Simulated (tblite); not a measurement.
**Geometry relaxation, with input and output: C₆H₁₁F₃Si (part 2 of 2)**

The same run, continued: C₆H₁₁F₃Si, SMILES CC(C)(C)[SiH2]C(F)=C(F)F; GFN2-xTB geometry optimisation, gas phase (tblite 0.8.0). It belongs to a series of runs on one base structure; here: H on Si replaced by CF=CF2.

Geometry of the input (Å):
```
C  -0.8583  0.9944  0.9818
C  -0.8427  -0.0938  -0.0520
C  -1.5277  0.2296  -1.3137
C  -1.6104  -1.2568  0.5805
Si 0.8970  -0.7354  -0.2367
C  2.1644  0.5966  -0.3370
F  2.0059  1.6256  -1.2166
C  3.2676  0.6142  0.4332
F  3.3986  -0.4487  1.3079
F  4.1995  1.5628  0.3902
H  -1.9243  1.1995  1.3264
H  -0.3920  1.9166  0.6564
H  -0.3615  0.5960  1.8984
H  -1.6272  1.3386  -1.4483
H  -1.1300  -0.2597  -2.1959
H  -2.6046  -0.1237  -1.1866
H  -1.0556  -1.5670  1.4964
H  -1.6044  -2.0563  -0.1806
H  -2.6261  -0.9211  0.8316
H  1.1697  -1.5680  0.9631
H  1.0532  -1.6264  -1.3895
```

### Trajectory as extended XYZ, continued
```
21
Properties=species:S:1:pos:R:3:forces:R:3 step=95 energy=-934.74393
C    -0.8502    0.8943    1.0971    0.0060  -0.0010  -0.0030
C    -0.8504   -0.2300    0.0554    0.0030   0.0010  -0.0010
C    -1.4037    0.3124   -1.2663    0.0010   0.0010   0.0050
C    -1.7624   -1.3552    0.5494    0.0020  -0.0010  -0.0090
Si    0.9284   -0.9072   -0.1999   -0.0110   0.0130   0.0070
C     2.0945    0.5889   -0.3636    0.0000  -0.0030  -0.0040
F     1.7789    1.5204   -1.2911    0.0010  -0.0150  -0.0070
C     3.1863    0.7909    0.3542    0.0010   0.0000  -0.0010
F     3.5919   -0.0613    1.2913    0.0010   0.0070  -0.0010
F     4.0285    1.8150    0.2782    0.0050   0.0010   0.0040
H    -1.8709    1.2157    1.3023    0.0110   0.0070  -0.0060
H    -0.2914    1.7562    0.7391    0.0020   0.0050   0.0000
H    -0.4053    0.5617    2.0334   -0.0110  -0.0030   0.0040
H    -0.7728    1.1054   -1.6603   -0.0020   0.0060   0.0000
H    -1.4678   -0.4770   -2.0121   -0.0030   0.0000   0.0000
H    -2.4029    0.7195   -1.1173   -0.0100   0.0030   0.0080
H    -1.4270   -1.7351    1.5117    0.0010   0.0010  -0.0090
H    -1.7792   -2.1823   -0.1563    0.0080  -0.0070  -0.0070
H    -2.7813   -0.9875    0.6644   -0.0030  -0.0080   0.0070
H     1.4073   -1.6676    0.9510   -0.0020  -0.0080   0.0150
H     1.0404   -1.6602   -1.4516    0.0000   0.0030  -0.0020
21
Properties=species:S:1:pos:R:3:forces:R:3 step=114 energy=-934.74905
C    -0.8487    0.8416    1.1821    0.0030  -0.0060  -0.0130
C    -0.8395   -0.2298    0.0867   -0.0100  -0.0070  -0.0120
C    -1.3468    0.3868   -1.2211   -0.0080  -0.0040   0.0070
C    -1.7820   -1.3660    0.4902   -0.0040   0.0020  -0.0020
Si    0.9269   -0.9397   -0.1523    0.0120  -0.0040  -0.0010
C     2.1040    0.5193   -0.4732    0.0210   0.0070   0.0050
F     1.8683    1.2641   -1.5766    0.0160  -0.0140   0.0260
C     3.1307    0.8590    0.2874    0.0130   0.0040   0.0060
F     3.4557    0.1903    1.3910   -0.0250   0.0130  -0.0210
F     3.9781    1.8654    0.1048    0.0070   0.0080  -0.0050
H    -1.8592    1.2208    1.3290   -0.0090  -0.0130   0.0040
H    -0.2138    1.6820    0.9094    0.0110   0.0060  -0.0020
H    -0.4961    0.4389    2.1297    0.0000  -0.0060  -0.0090
H    -0.7198    1.2171   -1.5371   -0.0050  -0.0100   0.0040
H    -1.3606   -0.3543   -2.0178   -0.0090   0.0120  -0.0010
H    -2.3618    0.7607   -1.0890    0.0070   0.0090  -0.0040
H    -1.4758   -1.8129    1.4332    0.0020   0.0070  -0.0040
H    -1.7931   -2.1458   -0.2678   -0.0030  -0.0070   0.0020
H    -2.7977   -0.9902    0.6040   -0.0090   0.0000   0.0150
H     1.4177   -1.6123    1.0490   -0.0050   0.0010  -0.0230
H     1.0045   -1.7779   -1.3527   -0.0040   0.0020   0.0260
21
Properties=species:S:1:pos:R:3:forces:R:3 step=133 energy=-934.75144
C    -0.8444    0.7831    1.2421    0.0040   0.0100  -0.0040
C    -0.8319   -0.2362    0.0983   -0.0090   0.0070   0.0000
C    -1.3060    0.4484   -1.1877   -0.0020   0.0000   0.0040
C    -1.8025   -1.3684    0.4417   -0.0020  -0.0010   0.0060
Si    0.9316   -0.9627   -0.1219   -0.0090   0.0060   0.0030
C     2.1227    0.4580   -0.5494    0.0010   0.0010   0.0120
F     1.9784    1.0251   -1.7665   -0.0050   0.0020  -0.0320
C     3.0796    0.9263    0.2331   -0.0010   0.0150   0.0050
F     3.3054    0.4380    1.4490    0.0060  -0.0050   0.0260
F     3.9365    1.9079   -0.0268   -0.0060  -0.0080  -0.0020
H    -1.8487    1.1834    1.3772    0.0020  -0.0030   0.0000
H    -0.1764    1.6157    1.0309    0.0020   0.0070   0.0040
H    -0.5348    0.3235    2.1788    0.0070   0.0070  -0.0100
H    -0.6601    1.2814   -1.4553    0.0110  -0.0130   0.0040
H    -1.3196   -0.2537   -2.0186   -0.0010   0.0030  -0.0050
H    -2.3158    0.8369   -1.0563    0.0090  -0.0100   0.0050
H    -1.5090   -1.8619    1.3649   -0.0030  -0.0130   0.0090
H    -1.8318   -2.1152   -0.3481    0.0110   0.0090  -0.0100
H    -2.8088   -0.9728    0.5722   -0.0080  -0.0060   0.0030
H     1.4269   -1.5632    1.1145    0.0020  -0.0050  -0.0040
H     0.9998   -1.8768   -1.2633   -0.0090  -0.0030  -0.0140
21
Properties=species:S:1:pos:R:3:forces:R:3 step=152 energy=-934.75313
C    -0.8370    0.7628    1.2722    0.0070   0.0060   0.0090
C    -0.8264   -0.2385    0.1129   -0.0090   0.0180  -0.0020
C    -1.2802    0.4741   -1.1649   -0.0070   0.0010  -0.0140
C    -1.8098   -1.3698    0.4225    0.0140   0.0090   0.0010
Si    0.9305   -0.9770   -0.1159   -0.0070   0.0010   0.0010
C     2.1322    0.4219   -0.5846   -0.0020   0.0010   0.0030
F     2.0670    0.8721   -1.8568    0.0020  -0.0050  -0.0020
C     3.0326    0.9678    0.2146    0.0080  -0.0060   0.0050
F     3.1732    0.5951    1.4840   -0.0060  -0.0030   0.0020
F     3.9096    1.9223   -0.0765   -0.0150   0.0080   0.0020
H    -1.8413    1.1590    1.4197    0.0050  -0.0060  -0.0110
H    -0.1716    1.6000    1.0711    0.0030   0.0040  -0.0040
H    -0.5201    0.2922    2.2005    0.0010  -0.0110   0.0010
H    -0.6111    1.2925   -1.4217   -0.0060  -0.0020   0.0130
H    -1.3088   -0.2164   -2.0050   -0.0010  -0.0040  -0.0080
H    -2.2807    0.8852   -1.0313    0.0110  -0.0010   0.0020
H    -1.5189   -1.9004    1.3262   -0.0140   0.0080   0.0030
H    -1.8449   -2.0863   -0.3952   -0.0060   0.0030   0.0090
H    -2.8128   -0.9691    0.5678    0.0190  -0.0130   0.0010
H     1.4364   -1.5702    1.1199    0.0030  -0.0010  -0.0010
H     0.9733   -1.9004   -1.2507    0.0010  -0.0070  -0.0110
21
Properties=species:S:1:pos:R:3:forces:R:3 step=171 energy=-934.75514
C    -0.8050    0.7549    1.2796    0.0060   0.0040   0.0010
C    -0.8122   -0.2382    0.1130   -0.0100   0.0040   0.0030
C    -1.2689    0.4899   -1.1555   -0.0080  -0.0050   0.0040
C    -1.8017   -1.3622    0.4293   -0.0060  -0.0020   0.0010
Si    0.9290   -1.0037   -0.1478    0.0070  -0.0030   0.0270
C     2.1495    0.3791   -0.6138   -0.0100  -0.0020  -0.0020
F     2.1823    0.7447   -1.9132   -0.0030   0.0120  -0.0130
C     2.9603    1.0008    0.2247    0.0020   0.0080  -0.0160
F     2.9979    0.7030    1.5201   -0.0110  -0.0070   0.0460
F     3.8307    1.9680   -0.0421    0.0020   0.0010  -0.0140
H    -1.8093    1.1435    1.4460    0.0010   0.0010  -0.0110
H    -0.1499    1.5986    1.0726    0.0170  -0.0050  -0.0020
H    -0.4714    0.2814    2.2004    0.0120  -0.0150  -0.0110
H    -0.5913    1.3037   -1.4057   -0.0060  -0.0060  -0.0030
H    -1.3109   -0.1915   -2.0026   -0.0010   0.0020   0.0010
H    -2.2630    0.9123   -1.0106    0.0070  -0.0070   0.0020
H    -1.5099   -1.8913    1.3334    0.0010  -0.0020  -0.0010
H    -1.8488   -2.0810   -0.3854    0.0040   0.0010   0.0000
H    -2.8011   -0.9569    0.5818   -0.0020   0.0120  -0.0050
H     1.4414   -1.6195    1.0748   -0.0030   0.0010   0.0030
H     0.9433   -1.9187   -1.2900    0.0010   0.0080  -0.0090
21
Properties=species:S:1:pos:R:3:forces:R:3 step=190 energy=-934.75709
C    -0.7541    0.7508    1.2689    0.0000   0.0010   0.0000
C    -0.8018   -0.2458    0.1066    0.0050   0.0000   0.0000
C    -1.2714    0.4819   -1.1571   -0.0040  -0.0010   0.0020
C    -1.8023   -1.3529    0.4445    0.0000   0.0000   0.0010
Si    0.9288   -1.0258   -0.1781    0.0050   0.0010   0.0000
C     2.1457    0.3697   -0.6156    0.0050  -0.0010  -0.0010
F     2.2388    0.7102   -1.9190    0.0020   0.0010  -0.0010
C     2.8969    1.0254    0.2521   -0.0090   0.0030   0.0000
F     2.8641    0.7549    1.5549    0.0050   0.0000   0.0040
F     3.7614    2.0050    0.0130    0.0020  -0.0010   0.0000
H    -1.7457    1.1642    1.4496   -0.0040  -0.0010  -0.0020
H    -0.0810    1.5772    1.0504    0.0020  -0.0010  -0.0060
H    -0.4157    0.2698    2.1841    0.0010  -0.0030  -0.0020
H    -0.5858    1.2826   -1.4271   -0.0060  -0.0020  -0.0010
H    -1.3429   -0.2039   -1.9987    0.0030  -0.0010   0.0020
H    -2.2553    0.9204   -0.9939    0.0010   0.0060  -0.0010
H    -1.5168   -1.8656    1.3598    0.0000  -0.0080   0.0000
H    -1.8546   -2.0878   -0.3554   -0.0030   0.0000  -0.0010
H    -2.7976   -0.9337    0.5859   -0.0020   0.0050   0.0040
H     1.4409   -1.6713    1.0292    0.0000  -0.0010   0.0040
H     0.9394   -1.9084   -1.3451   -0.0020   0.0010  -0.0010
```

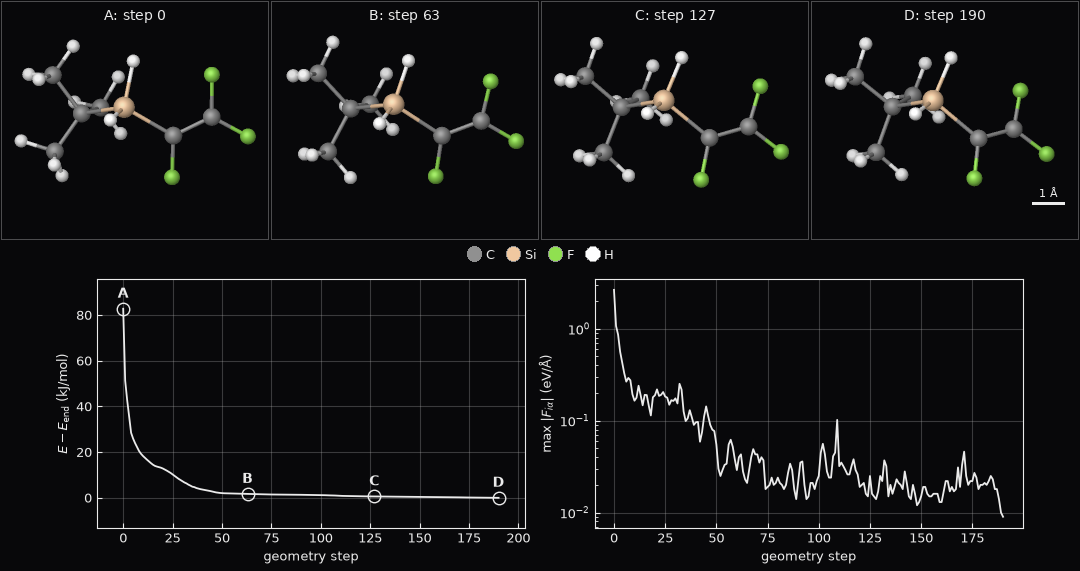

**Figure 1.** Frames of the relaxation (ball-and-stick view, seen at an oblique angle) above the curves, on which the letters mark them (steps are counted from 0).

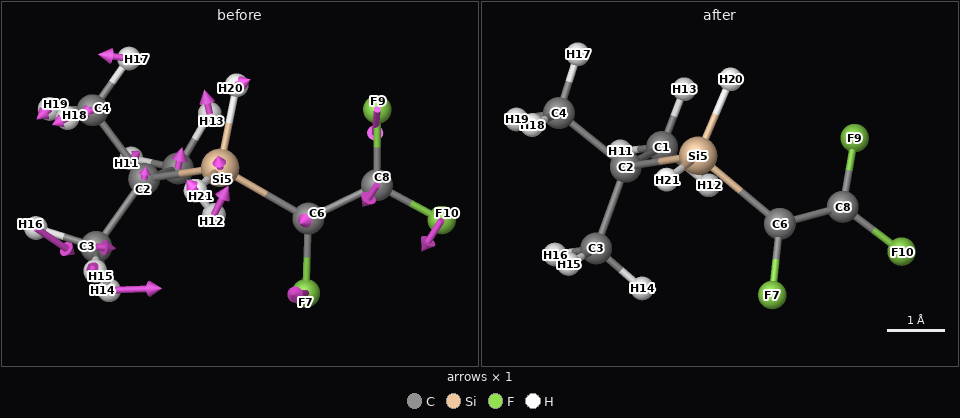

**Figure 2.** Before (left) and after (right) the relaxation, at one scale (ball-and-stick view, seen at an oblique angle). The pink arrows give the displacements, at true length. The energy falls by 82.8 kJ/mol in 190 geometry steps. The largest force component goes from 2.7 to 0.009 eV/Å. The largest move after the best rigid fit is that of F9, 1.37 Å. Largest moves by element: F 1.37 Å, H 1.10 Å, C 0.60 Å, Si 0.29 Å. Among the contacts that change: Si5–C6 1.841 → 1.903 Å, C2–C3 1.472 → 1.532 Å, C2–Si5 1.863 → 1.919 Å, C8–F9 1.383 → 1.331 Å. Among the angles that change: F9–C8–F10 120.1° → 110.0°, H20–Si5–H21 106.0° → 112.9°, C6–C8–F9 115.4° → 121.9°. (Atoms are counted from 1 in the order of the input.)
